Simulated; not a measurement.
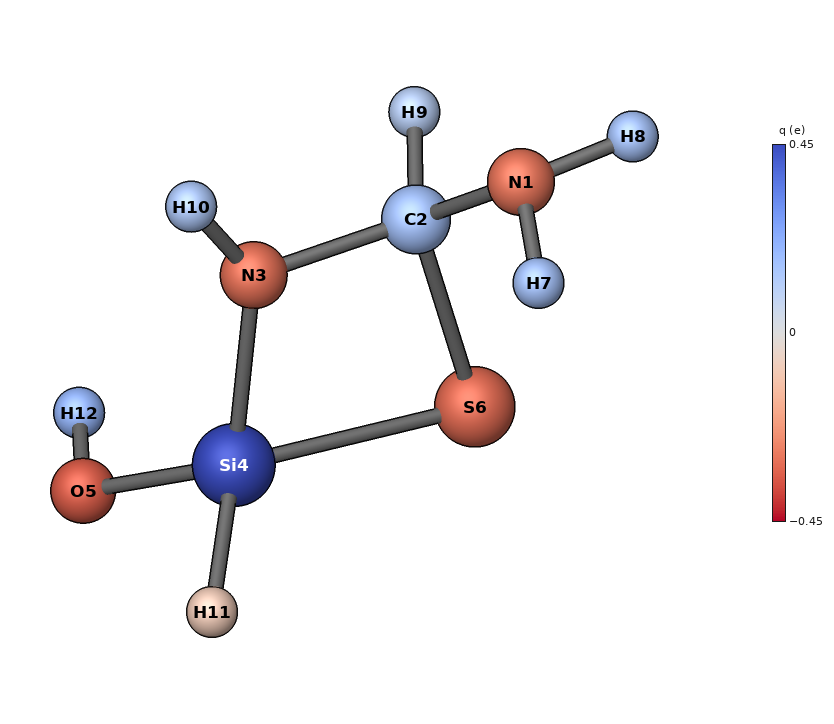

Atoms are coloured by their Mulliken charges. The computed structure is the end point of a PBE0-D4/def2-TZVP optimisation. No frequency run is at hand to confirm it as a minimum. Properties computed with RKS PBE-D4/def2-TZVPP.

List the Mulliken charges.

| atom | value (e) |
| --- | --- |
| N1 | −0.29 |
| C2 | 0.16 |
| N3 | −0.30 |
| Si4 | 0.45 |
| O5 | −0.34 |
| S6 | −0.31 |
| H7 | 0.15 |
| H8 | 0.15 |
| H9 | 0.10 |
| H10 | 0.13 |
| H11 | −0.08 |
| H12 | 0.19 |

Mulliken values depend strongly on the basis set and can even reverse the polarity of a bond.

Run time: the PBE-D4/def2-TZVPP single point behind this (12 atoms in its input) took 3 s on one NVIDIA H100 GPU, with 2 threads of AMD EPYC 7R13. The host and GPU were shared with other jobs. The program was a development build.
